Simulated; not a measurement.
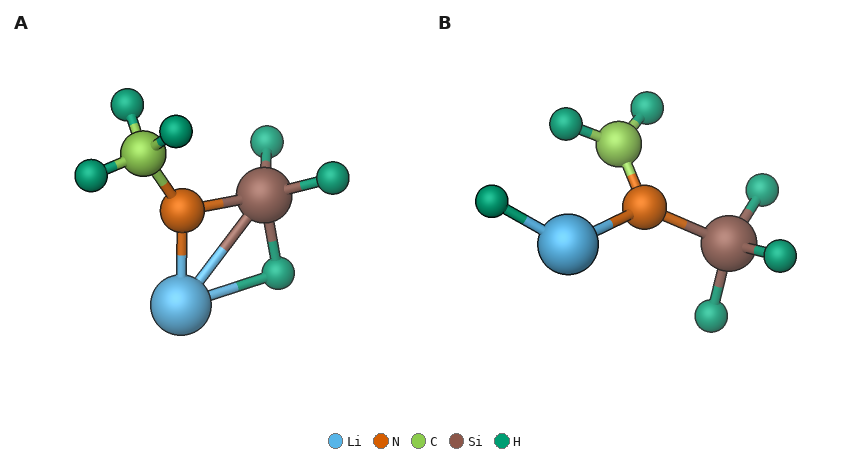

2 stationary structures of one formula. Geometries: PBE0-D4/def2-TZVP. Electronic energies: RHF-CCSD(T) (frozen core)/def2-TZVPP, without zero-point energy. No frequency run is at hand to confirm each as a minimum. Each is one conformer, not always the lowest.

**Which is lowest in energy, and by how much?**

A is lowest; B lies 146.1 kJ/mol above it.

Of two timed runs behind this (CCSD(T)/def2-TZVPP; inputs of 10 atoms), the shorter took 69 s of wall time and the longer 71 s, on 2 threads of Arm Neoverse V2. The hosts were shared, and the program was a development build.
